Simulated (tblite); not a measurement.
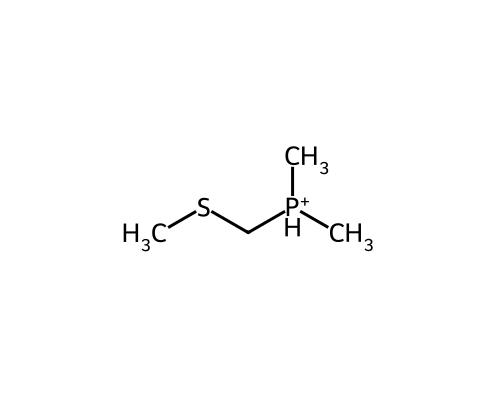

(Drawn from a calculation with tblite.)

State: charge +1, singlet.

**Give its SMILES.**

CSC[PH+](C)C

**What is the molecular formula?**

C4H12PS, charge +1.

**An optimisation with GFN2-xTB gave a structure of which point group?**

C1. Other conformers may differ.

The GFN2-xTB harmonic vibrations run behind this (18 atoms in its input) took 0.6 s (wall time) on one thread of Arm Neoverse V1, with a peak memory of 0.18 GiB. The host was shared, so the time is rough.
